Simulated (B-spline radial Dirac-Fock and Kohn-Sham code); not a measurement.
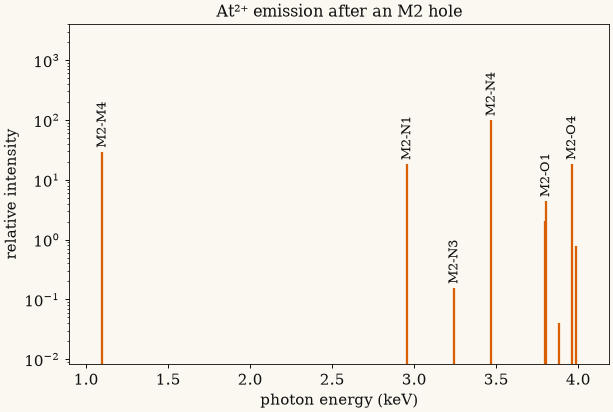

X-ray emission lines that fill an M2 (3p1/2) hole, as sticks, on a logarithmic intensity axis. Multiplet splitting by the open shell is left out. System: At²⁺ in the configuration [Xe] 4f14 5d10 6s2 6p3. Computed with a B-spline radial code: independent-particle rates on relativistic LDA orbitals of the hole state (multipoles to L = 3), energies from Dirac–Fock ΔSCF. Widths ruled by Coster–Kronig decay come out up to twice the measured ones in this model.

Q: Which line is the strongest, where is it and what share of the photons does it carry?

A: M2-N4 at 3.4698 keV, 57.5 % of the radiative decays.
